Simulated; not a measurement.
# Pt/BeO/Rh, plane by plane

A film of BeO between Pt and Rh, with empty space beyond the electrodes. The atoms were relaxed with PBE.

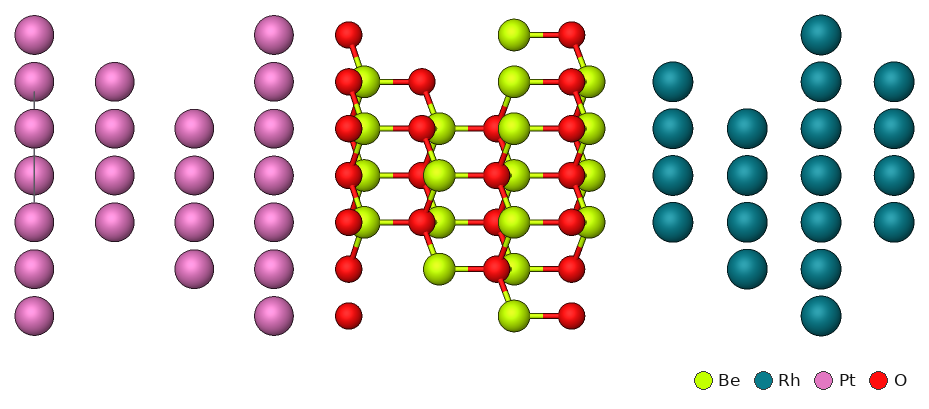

BeO has the zinc-blende structure here. Left to right the picture shows four planes of Pt, eight planes that each hold Be or O, and four planes of Rh. From its first to its last plane the BeO film measures 7.07 Å. Next to it the electrodes' nearest planes stand 2.20 Å away on the left and 2.47 Å on the right. To share one net in the plane, the materials are stretched (+) or compressed (−) along the interface: Pt by −1.9 %, BeO by +2.0 % and Rh by +1.7 %.

| plane | atoms | distance to the next (Å) |
| --- | --- | --- |
| 1 | 1 Pt | 2.36 |
| 2 | 1 Pt | 2.34 |
| 3 | 1 Pt | 2.34 |
| 4 | 1 Pt | 2.20 |
| 5 | 1 O | 0.46 |
| 6 | 1 Be | 1.69 |
| 7 | 1 O | 0.51 |
| 8 | 1 Be | 1.69 |
| 9 | 1 O | 0.51 |
| 10 | 1 Be | 1.69 |
| 11 | 1 O | 0.51 |
| 12 | 1 Be | 2.47 |
| 13 | 1 Rh | 2.19 |
| 14 | 1 Rh | 2.17 |
| 15 | 1 Rh | 2.15 |
| 16 | 1 Rh |  |

Measured cost: 80 s on 4 threads of Arm Neoverse V1, shared host (relaxation of atoms, PBE, BePtRhO, 16 atoms, k-mesh 12×12×1, cutoff 420 eV).
